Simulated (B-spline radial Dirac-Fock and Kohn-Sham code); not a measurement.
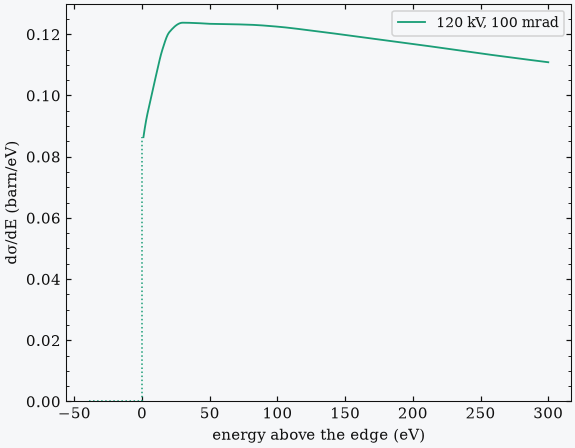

Energy-differential cross section of an inner-shell edge in electron energy loss, for the beam voltage and collection angle in the key. The figure is for neutral Bh, M3 (3p3/2) edge at 6507.9 eV (a computed orbital energy). Computed with a B-spline radial atomic code: the first Born approximation on oscillator strengths in a Dirac–Hartree–Slater potential with a Latter tail, continuum alone (no white lines or fine structure).

**What shape has the edge at 120 kV, 100 mrad?**

A delayed maximum about 30 eV above the edge; the outgoing d wave must pass a centrifugal barrier.

**What partial cross section goes with a 100 eV window at 120 kV, 100 mrad?**

12.0 barn.
